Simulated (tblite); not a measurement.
# C7H11: geometry relaxation (part 1 of 4)

The run: geometry relaxation of C7H11, multiplicity 2, SMILES [CH2]CC#CCCC. Method and program: GFN2-xTB geometry optimisation, gas phase (tblite 0.8.0).

It belongs to a series of runs on one base structure; here: H removed from sp3 C.

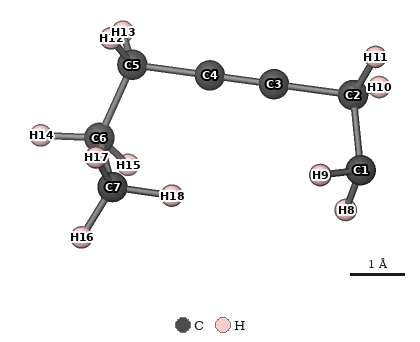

*The starting structure (ball-and-stick view, seen at a tilt; atoms are numbered from 1 in the order of the input).*

Bond lengths as drawn: C–C 1.21 to 1.53 Å and C–H 1.09 to 1.13 Å.

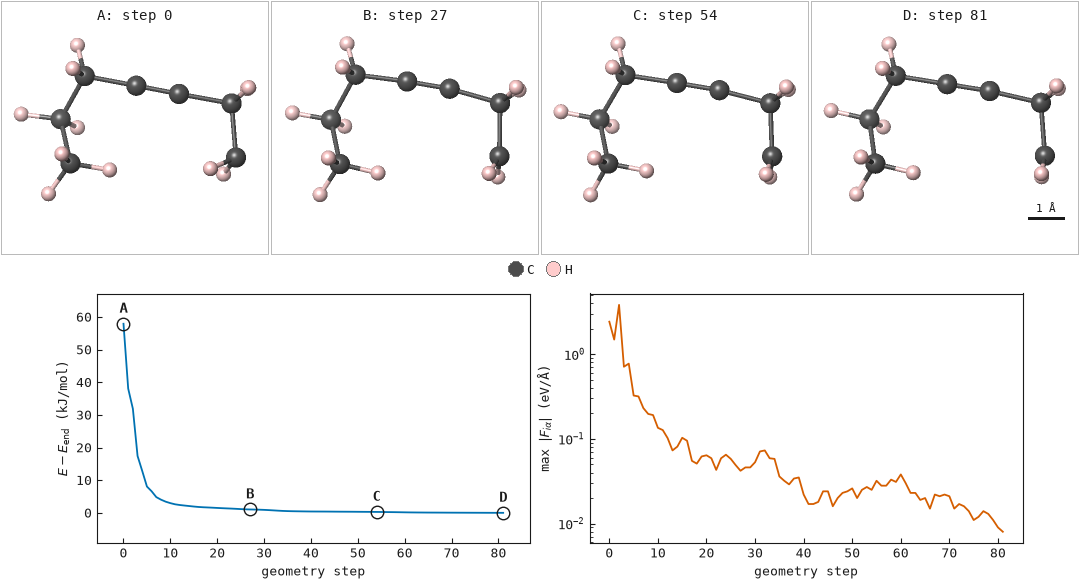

*Frames of the relaxation (ball-and-stick view, seen on its broad side) above the curves, on which the letters mark them (steps are counted from 0).*

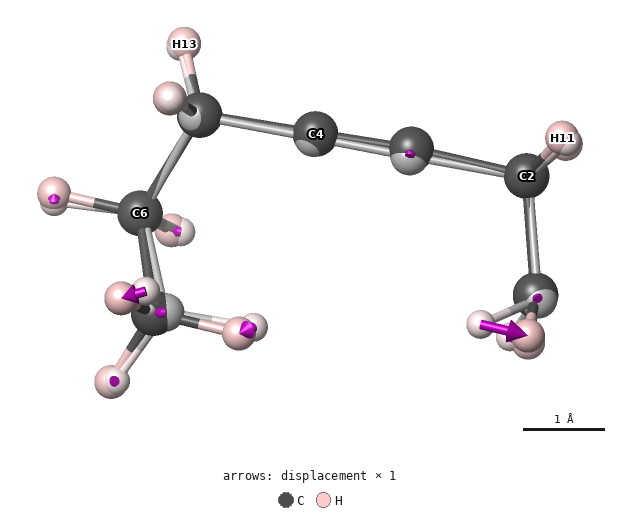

*Start (faint) and end (solid) with the displacements as pink arrows, at true length (ball-and-stick view, seen on its broad side). The two geometries are laid on each other by the best rigid fit.*

The energy falls by 57.9 kJ/mol in 81 geometry steps. Largest force component: 2.4 eV/Å at the start, 0.008 eV/Å at the end. The largest move after the best rigid fit is that of H9, 0.61 Å. By element the largest moves are H 0.61 Å, C 0.14 Å. Among the contacts that change: C1–H8 1.117 → 1.073 Å, C1–H9 1.111 → 1.073 Å, C6–H15 1.128 → 1.092 Å, C1–C2 1.514 → 1.479 Å. Among the angles that change: C2–C1–H9 106.8° → 119.9°, C2–C1–H8 108.3° → 119.9°, H8–C1–H9 107.4° → 118.2°. (Atoms are counted from 1 in the order of the input.)

These pictures come from the run below.

Input
```
{"job": {"kind": "relax", "xc": "GFN2-xTB", "basis": "xTB"}, "charge": 0, "multiplicity": 2}
C     -2.647800     1.122500     0.980200
C     -2.746300    -0.269000     0.392500
C     -1.345600    -0.647500     0.065300
C     -0.214000    -0.954900    -0.238600
C      1.155200    -1.326000    -0.587800
C      1.897300    -0.056000    -0.928000
C      1.904600     0.861600     0.292900
H     -2.368300     1.829800     0.162400
H     -1.807700     1.105100     1.706600
H     -3.349800    -0.339900    -0.512400
H     -3.160200    -0.927800     1.188300
H      1.583700    -1.874600     0.264500
H      1.155600    -1.941600    -1.513200
H      2.934600    -0.231700    -1.305400
H      1.340800     0.519600    -1.722800
H      2.574700     1.716400     0.118900
H      2.237300     0.265500     1.163700
H      0.847200     1.154900     0.461400
```

The first line tells a small driver script what to run in tblite; the rest is the geometry in Å.

Launched with:
```bash
OMP_NUM_THREADS=1 python <driver script> task.json out
```

Log
```
step      E/eV     max force
  0    -555.83006    2.869
  1    -556.03571    1.817
  2    -556.09991    4.224
  3    -556.24976    0.775
  4    -556.29750    0.902
  5    -556.34679    0.430
  6    -556.36185    0.368
  7    -556.38036    0.297
  8    -556.38846    0.244
  9    -556.39484    0.224
 10    -556.39949    0.155
 11    -556.40317    0.160
 12    -556.40541    0.119
 13    -556.40708    0.091
 14    -556.40867    0.119
 15    -556.41027    0.110
 16    -556.41162    0.099
 17    -556.41254    0.060
 18    -556.41322    0.066
 19    -556.41393    0.075
 20    -556.41472    0.072
 21    -556.41548    0.069
 22    -556.41614    0.059
 23    -556.41677    0.064
 24    -556.41752    0.088
 25    -556.41838    0.091
 26    -556.41910    0.065
 27    -556.41956    0.050
 28    -556.41989    0.047
 29    -556.42028    0.048
 30    -556.42084    0.071
 31    -556.42160    0.100
 32    -556.42249    0.097
 33    -556.42340    0.076
 34    -556.42419    0.068
 35    -556.42475    0.046
 36    -556.42512    0.038
 37    -556.42538    0.032
 38    -556.42561    0.036
 39    -556.42583    0.035
 40    -556.42601    0.025
 41    -556.42610    0.020
 42    -556.42616    0.018
 43    -556.42622    0.019
 44    -556.42633    0.026
 45    -556.42646    0.028
 46    -556.42658    0.020
 47    -556.42666    0.022
 48    -556.42673    0.024
 49    -556.42682    0.026
 50    -556.42695    0.029
 51    -556.42707    0.028
 52    -556.42715    0.026
 53    -556.42724    0.028
 54    -556.42739    0.031
 55    -556.42759    0.039
 56    -556.42780    0.031
 57    -556.42798    0.030
 58    -556.42816    0.034
 59    -556.42839    0.038
 60    -556.42866    0.045
 61    -556.42889    0.033
 62    -556.42905    0.027
 63    -556.42918    0.023
 64    -556.42930    0.025
 65    -556.42940    0.022
 66    -556.42946    0.017
 67    -556.42951    0.022
 68    -556.42958    0.021
 69    -556.42966    0.024
 70    -556.42973    0.022
 71    -556.42979    0.019
 72    -556.42984    0.018
 73    -556.42989    0.016
 74    -556.42995    0.016
 75    -556.43000    0.013
 76    -556.43004    0.014
 77    -556.43010    0.016
 78    -556.43016    0.017
 79    -556.43020    0.013
 80    -556.43023    0.011
 81    -556.43025    0.009
```

Trajectory as extended XYZ (Å, eV, eV/Å), 45 of the 82 frames kept, from step=0 to step=81
```
18
Properties=species:S:1:pos:R:3:forces:R:3 step=0 energy=-555.83006
C    -2.6478    1.1225    0.9802    2.4200  -0.3780  -1.4940
C    -2.7463   -0.2690    0.3925    0.2860  -0.1450   0.7730
C    -1.3456   -0.6475    0.0653   -0.0010  -0.2850  -0.1020
C    -0.2140   -0.9549   -0.2386   -1.0000  -0.0480   0.2290
C     1.1552   -1.3260   -0.5878   -0.5930  -0.3050  -0.6200
C     1.8973   -0.0560   -0.9280    0.4380   1.3320  -0.6090
C     1.9046    0.8616    0.2929   -0.0670  -0.3050   0.2160
H    -2.3683    1.8298    0.1624   -0.7670  -0.0460   0.8280
H    -1.8077    1.1051    1.7066   -1.0480   0.3720   0.1370
H    -3.3498   -0.3399   -0.5124   -0.0840   0.0920   0.0940
H    -3.1602   -0.9278    1.1883    0.3230  -0.0070  -0.6030
H     1.5837   -1.8746    0.2645    0.0940   0.1300  -0.3800
H     1.1556   -1.9416   -1.5132   -0.1560  -0.0890   0.6570
H     2.9346   -0.2317   -1.3054   -0.7370  -0.0890   0.3430
H     1.3408    0.5196   -1.7228    0.5290  -0.7640   0.4060
H     2.5747    1.7164    0.1189   -0.4890  -0.2500   0.3090
H     2.2373    0.2655    1.1637   -0.0220   0.5920  -0.2910
H     0.8472    1.1549    0.4614    0.8750   0.1930   0.1050
18
Properties=species:S:1:pos:R:3:forces:R:3 step=2 energy=-556.09991
C    -2.5463    1.0978    0.9190    0.2420  -0.5870   0.0910
C    -2.7317   -0.2747    0.4124   -0.5330  -0.1690  -0.7070
C    -1.3801   -0.6545    0.0695    3.8270  -1.4170  -1.0900
C    -0.2203   -0.9693   -0.2398   -3.8200   0.8000   0.8990
C     1.1288   -1.3245   -0.6081    0.5350   0.5410   0.2320
C     1.9069   -0.0150   -0.9428   -0.4280  -0.9430   0.7530
C     1.9047    0.8526    0.2970    0.1840   0.1850  -0.2840
H    -2.4005    1.8371    0.1897   -0.1080   0.9580  -0.6710
H    -1.8498    1.1241    1.7197    0.1410   0.3380   0.8060
H    -3.3503   -0.3350   -0.5022    0.0540   0.1150   0.3510
H    -3.1468   -0.9317    1.1659   -0.0560  -0.2980   0.2200
H     1.5867   -1.8664    0.2436   -0.0210   0.2470  -0.4250
H     1.1469   -1.9504   -1.4889   -0.1640  -0.3800  -0.2010
H     2.9068   -0.2361   -1.2916    0.2400  -0.1360   0.0030
H     1.3615    0.4908   -1.7121   -0.1990   0.3060  -0.6510
H     2.5523    1.7064    0.1347   -0.0290   0.2090   0.2030
H     2.2384    0.2897    1.1542    0.2100  -0.0440   0.2640
H     0.8840    1.1654    0.4678   -0.0760   0.2770   0.2080
18
Properties=species:S:1:pos:R:3:forces:R:3 step=4 energy=-556.29750
C    -2.5079    1.0794    0.9001    0.1720   0.1310  -0.0020
C    -2.7307   -0.2851    0.3999    0.1690  -0.2320  -0.1500
C    -1.3652   -0.6769    0.0606   -0.6660  -0.2610   0.0060
C    -0.2459   -0.9741   -0.2376    0.7740  -0.3540  -0.2990
C     1.1251   -1.3101   -0.6075   -0.0940  -0.0710  -0.0070
C     1.8969   -0.0272   -0.9310   -0.1920  -0.2030  -0.0660
C     1.9088    0.8538    0.2935    0.0130   0.1050   0.0840
H    -2.4143    1.8637    0.1822   -0.1110   0.3240  -0.1620
H    -1.8592    1.1398    1.7473   -0.0070   0.2190   0.4160
H    -3.3503   -0.3302   -0.4920   -0.1520   0.0540  -0.0920
H    -3.1430   -0.9412    1.1643    0.0160  -0.1590   0.0900
H     1.5866   -1.8564    0.2257    0.0190   0.1270  -0.1020
H     1.1384   -1.9620   -1.4848   -0.1780  -0.0770   0.0160
H     2.9042   -0.2419   -1.2864    0.0520  -0.1560   0.0940
H     1.3638    0.4895   -1.7256    0.0130   0.0850  -0.2270
H     2.5464    1.7116    0.1448    0.1220   0.2640   0.0540
H     2.2449    0.2963    1.1586    0.1650  -0.0130   0.1630
H     0.8927    1.1773    0.4762   -0.1140   0.2160   0.1840
18
Properties=species:S:1:pos:R:3:forces:R:3 step=6 energy=-556.36185
C    -2.4551    1.0736    0.8786    0.0330   0.1710   0.0690
C    -2.7216   -0.3023    0.3906    0.0170   0.2110   0.1580
C    -1.3743   -0.7155    0.0481   -0.0730  -0.3170  -0.1710
C    -0.2454   -0.9931   -0.2465    0.0200  -0.1140  -0.0620
C     1.1160   -1.3090   -0.6137    0.0810  -0.2230  -0.1370
C     1.8849   -0.0335   -0.9315    0.0720   0.2610  -0.1550
C     1.9112    0.8590    0.2973   -0.0420   0.1010   0.0770
H    -2.4349    1.8960    0.1765   -0.0150  -0.1920   0.1930
H    -1.8756    1.1655    1.7864   -0.1860   0.1080  -0.1350
H    -3.3600   -0.3235   -0.4900   -0.0940   0.0190  -0.0690
H    -3.1373   -0.9559    1.1640    0.0320   0.0370  -0.0060
H     1.5897   -1.8429    0.2080    0.1160  -0.0570   0.1790
H     1.1213   -1.9753   -1.4783   -0.0840  -0.0490  -0.1140
H     2.8994   -0.2560   -1.2745   -0.0550  -0.1200   0.1060
H     1.3700    0.4882   -1.7445    0.0760   0.0100   0.0050
H     2.5462    1.7276    0.1561    0.0620   0.0340  -0.0380
H     2.2586    0.3046    1.1679    0.0620   0.0460  -0.0310
H     0.8983    1.1987    0.4937   -0.0220   0.0750   0.1320
18
Properties=species:S:1:pos:R:3:forces:R:3 step=7 energy=-556.38036
C    -2.4344    1.0767    0.8735   -0.1370  -0.0620   0.0520
C    -2.7181   -0.3013    0.3913   -0.0230   0.1760   0.0460
C    -1.3799   -0.7415    0.0372    0.0660  -0.2310  -0.1750
C    -0.2446   -1.0044   -0.2521   -0.2140  -0.0430   0.0160
C     1.1158   -1.3149   -0.6200    0.1370  -0.0470  -0.0190
C     1.8823   -0.0285   -0.9352    0.0300   0.0790   0.0490
C     1.9108    0.8645    0.3008   -0.0180   0.0690  -0.0110
H    -2.4430    1.9023    0.1803    0.0190  -0.1360   0.1320
H    -1.8880    1.1792    1.7970   -0.1150   0.0860  -0.1100
H    -3.3665   -0.3201   -0.4908    0.0290   0.0460   0.1020
H    -3.1342   -0.9604    1.1641    0.0410   0.1480  -0.0350
H     1.5949   -1.8397    0.2073    0.0870  -0.0550   0.0980
H     1.1117   -1.9827   -1.4806    0.0080  -0.0630  -0.1630
H     2.8962   -0.2656   -1.2665   -0.0150  -0.0510   0.0700
H     1.3744    0.4889   -1.7525    0.0540   0.0460   0.0060
H     2.5483    1.7351    0.1592    0.0080  -0.0490  -0.0490
H     2.2661    0.3092    1.1705    0.0140   0.0670  -0.1040
H     0.8993    1.2097    0.5051    0.0280   0.0190   0.0960
18
Properties=species:S:1:pos:R:3:forces:R:3 step=9 energy=-556.39484
C    -2.4285    1.0772    0.8738   -0.1910  -0.1120   0.0330
C    -2.7150   -0.2944    0.3924    0.0390  -0.0740  -0.0830
C    -1.3877   -0.7728    0.0207   -0.0050  -0.0450  -0.0830
C    -0.2464   -1.0183   -0.2582   -0.0690  -0.0560   0.0050
C     1.1208   -1.3223   -0.6252   -0.0240   0.0420   0.0460
C     1.8808   -0.0229   -0.9353   -0.0400  -0.1110   0.1040
C     1.9095    0.8723    0.3027    0.0050  -0.0110  -0.0690
H    -2.4481    1.9013    0.1886    0.0090   0.0200  -0.0150
H    -1.9026    1.1948    1.8013   -0.0210   0.0440   0.0400
H    -3.3704   -0.3144   -0.4863    0.0450   0.0810   0.1250
H    -3.1297   -0.9556    1.1632    0.0170   0.1490   0.0100
H     1.6034   -1.8397    0.2110    0.0170  -0.0170  -0.0740
H     1.1054   -1.9908   -1.4906    0.1160   0.0280  -0.0300
H     2.8938   -0.2755   -1.2563    0.0190   0.0350   0.0470
H     1.3807    0.4926   -1.7588    0.0510   0.0260   0.0400
H     2.5513    1.7395    0.1583   -0.0210  -0.0430  -0.0620
H     2.2732    0.3159    1.1675    0.0040   0.0490  -0.0780
H     0.9007    1.2195    0.5196    0.0480  -0.0050   0.0430
18
Properties=species:S:1:pos:R:3:forces:R:3 step=11 energy=-556.40317
C    -2.4430    1.0746    0.8796   -0.0400   0.0440   0.0130
C    -2.7107   -0.2938    0.3899    0.0400  -0.0800  -0.0160
C    -1.3932   -0.7911    0.0066   -0.0450   0.0520  -0.0050
C    -0.2487   -1.0293   -0.2617    0.0700  -0.0730  -0.0210
C     1.1225   -1.3268   -0.6259   -0.0760   0.0060  -0.0060
C     1.8789   -0.0250   -0.9312   -0.0200  -0.0550  -0.0020
C     1.9084    0.8759    0.3001    0.0090  -0.0420  -0.0160
H    -2.4485    1.8982    0.1932   -0.0230   0.0370  -0.0460
H    -1.9112    1.2041    1.8025   -0.0340  -0.0140   0.0650
H    -3.3710   -0.3065   -0.4784   -0.0520   0.0520  -0.0270
H    -3.1270   -0.9427    1.1646   -0.0150   0.0000   0.0750
H     1.6093   -1.8425    0.2107   -0.0240  -0.0140  -0.1150
H     1.1110   -1.9914   -1.4983    0.1270   0.0700   0.0670
H     2.8940   -0.2782   -1.2478    0.0050   0.0410   0.0490
H     1.3874    0.4965   -1.7577    0.0350  -0.0310   0.0490
H     2.5528    1.7391    0.1518   -0.0220  -0.0010  -0.0780
H     2.2772    0.3216    1.1608    0.0380   0.0040   0.0180
H     0.9029    1.2234    0.5295    0.0280   0.0030  -0.0040
18
Properties=species:S:1:pos:R:3:forces:R:3 step=13 energy=-556.40708
C    -2.4526    1.0751    0.8829    0.0570   0.0590  -0.0100
C    -2.7080   -0.2966    0.3884   -0.0550   0.0540   0.0490
C    -1.3950   -0.7958   -0.0005   -0.0090   0.0540   0.0170
C    -0.2498   -1.0374   -0.2633    0.0000  -0.0400  -0.0160
C     1.1204   -1.3279   -0.6263    0.0200  -0.0130  -0.0300
C     1.8774   -0.0288   -0.9286    0.0220   0.0380  -0.0100
C     1.9086    0.8750    0.2981    0.0130  -0.0070   0.0400
H    -2.4499    1.8983    0.1928   -0.0320  -0.0060  -0.0060
H    -1.9173    1.2069    1.8060   -0.0720  -0.0270   0.0130
H    -3.3737   -0.3000   -0.4757   -0.0480   0.0050  -0.0370
H    -3.1265   -0.9364    1.1694    0.0000  -0.0510   0.0380
H     1.6105   -1.8452    0.2041   -0.0080  -0.0420  -0.0250
H     1.1218   -1.9878   -1.4988    0.0730   0.0090  -0.0110
H     2.8946   -0.2767   -1.2412    0.0090  -0.0010   0.0360
H     1.3921    0.4965   -1.7543   -0.0070  -0.0260  -0.0050
H     2.5518    1.7380    0.1437   -0.0150   0.0040  -0.0730
H     2.2810    0.3244    1.1585    0.0520  -0.0080   0.0450
H     0.9058    1.2247    0.5333    0.0010  -0.0010  -0.0150
18
Properties=species:S:1:pos:R:3:forces:R:3 step=15 energy=-556.41027
C    -2.4524    1.0778    0.8826    0.0310  -0.0170  -0.0200
C    -2.7095   -0.2959    0.3897   -0.0610   0.0690   0.0220
C    -1.3972   -0.7972   -0.0057    0.0250   0.0510   0.0240
C    -0.2526   -1.0479   -0.2661   -0.0750   0.0130  -0.0180
C     1.1194   -1.3287   -0.6290    0.0540  -0.0210  -0.0050
C     1.8769   -0.0299   -0.9261    0.0210   0.0270   0.0270
C     1.9102    0.8740    0.2992    0.0120   0.0310   0.0360
H    -2.4550    1.9002    0.1918   -0.0170  -0.0050   0.0110
H    -1.9294    1.2089    1.8124   -0.0590  -0.0050   0.0030
H    -3.3794   -0.2937   -0.4746    0.0020  -0.0280   0.0390
H    -3.1253   -0.9354    1.1756    0.0200  -0.0110  -0.0340
H     1.6111   -1.8501    0.1954    0.0090  -0.0510   0.0630
H     1.1357   -1.9853   -1.5003    0.0130  -0.0360  -0.1030
H     2.8955   -0.2762   -1.2323    0.0290  -0.0270   0.0070
H     1.3959    0.4942   -1.7529   -0.0300   0.0080  -0.0370
H     2.5491    1.7378    0.1322    0.0050   0.0060  -0.0360
H     2.2889    0.3273    1.1601    0.0390   0.0130   0.0190
H     0.9093    1.2267    0.5363   -0.0200  -0.0180   0.0010
18
Properties=species:S:1:pos:R:3:forces:R:3 step=17 energy=-556.41254
C    -2.4503    1.0795    0.8813   -0.0200  -0.0240  -0.0050
C    -2.7130   -0.2923    0.3918    0.0250  -0.0160  -0.0230
C    -1.3993   -0.7953   -0.0082    0.0320   0.0440   0.0200
C    -0.2567   -1.0563   -0.2705   -0.0110   0.0270  -0.0400
C     1.1207   -1.3315   -0.6316   -0.0040  -0.0330   0.0080
C     1.8776   -0.0294   -0.9230   -0.0020  -0.0330   0.0160
C     1.9120    0.8751    0.3019    0.0030   0.0180  -0.0130
H    -2.4602    1.9016    0.1918    0.0000   0.0180   0.0060
H    -1.9430    1.2107    1.8183   -0.0290   0.0170   0.0220
H    -3.3844   -0.2904   -0.4716    0.0040  -0.0330   0.0470
H    -3.1232   -0.9352    1.1785    0.0130   0.0140  -0.0440
H     1.6120   -1.8568    0.1921   -0.0170  -0.0200   0.0430
H     1.1474   -1.9850   -1.5071   -0.0230  -0.0010  -0.0550
H     2.8977   -0.2776   -1.2245    0.0120  -0.0170  -0.0070
H     1.3977    0.4926   -1.7535   -0.0020   0.0020   0.0060
H     2.5476    1.7384    0.1210    0.0120   0.0180   0.0100
H     2.2978    0.3309    1.1625    0.0190   0.0440  -0.0110
H     0.9110    1.2274    0.5392   -0.0110  -0.0260   0.0200
18
Properties=species:S:1:pos:R:3:forces:R:3 step=18 energy=-556.41322
C    -2.4504    1.0796    0.8810   -0.0280  -0.0010   0.0050
C    -2.7136   -0.2912    0.3921    0.0510  -0.0340  -0.0240
C    -1.3991   -0.7932   -0.0080    0.0280   0.0350   0.0110
C    -0.2580   -1.0577   -0.2728    0.0320   0.0180  -0.0450
C     1.1213   -1.3333   -0.6322   -0.0220  -0.0250   0.0010
C     1.8780   -0.0298   -0.9219   -0.0050  -0.0420   0.0020
C     1.9125    0.8760    0.3025   -0.0010   0.0010  -0.0270
H    -2.4615    1.9022    0.1920    0.0030   0.0200   0.0060
H    -1.9475    1.2113    1.8200   -0.0240   0.0200   0.0230
H    -3.3857   -0.2906   -0.4697   -0.0060  -0.0300   0.0210
H    -3.1223   -0.9349    1.1781    0.0070   0.0050  -0.0240
H     1.6118   -1.8595    0.1928   -0.0350  -0.0060   0.0110
H     1.1500   -1.9850   -1.5108   -0.0270   0.0190  -0.0090
H     2.8987   -0.2785   -1.2227   -0.0050  -0.0100  -0.0060
H     1.3979    0.4923   -1.7535    0.0130  -0.0130   0.0290
H     2.5476    1.7390    0.1181    0.0040   0.0190   0.0190
H     2.3008    0.3329    1.1629    0.0140   0.0480  -0.0150
H     0.9109    1.2267    0.5404    0.0000  -0.0240   0.0210
```

Cost: the GFN2-xTB geometry optimisation behind this (18 atoms in its input) took 0.45 s on one thread of Arm Neoverse V1, with a peak memory of 0.18 GiB. The host was shared with other jobs, which can slow a run.
